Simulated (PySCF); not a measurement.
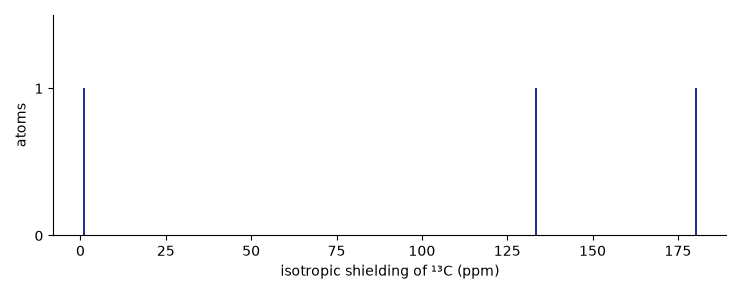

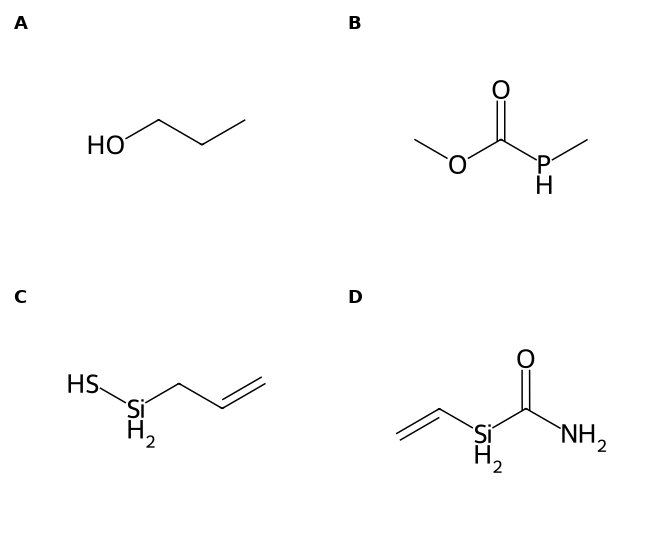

The sticks are computed shieldings of one of the molecules, for one fixed geometry (GFN2-xTB) with near-equal lines merged to their mean. Low shielding means a high chemical shift. Method: GIAO PBE0/pcSseg-1 NMR shielding, non-relativistic, gas phase (PySCF 2.14.0).

### Match the spectrum to a structure.

B, `COC(=O)PC`. Its 3 C atoms give lines at 1.0, 133.5, 180.2 ppm.

The geometry is semi-empirical. Around P, Si such bond lengths and angles can be off by a tenth of an ångström or more and by several degrees, and values that hang on the shape move with them.

Timing: 4 timed runs behind this (PBE0/pcSseg-1 NMR shielding; inputs of 12 to 13 atoms) needed 5 to 19 s of wall time each, on one thread of Arm Neoverse V1 (where recorded). Some hosts were shared with other jobs, which can slow a run.
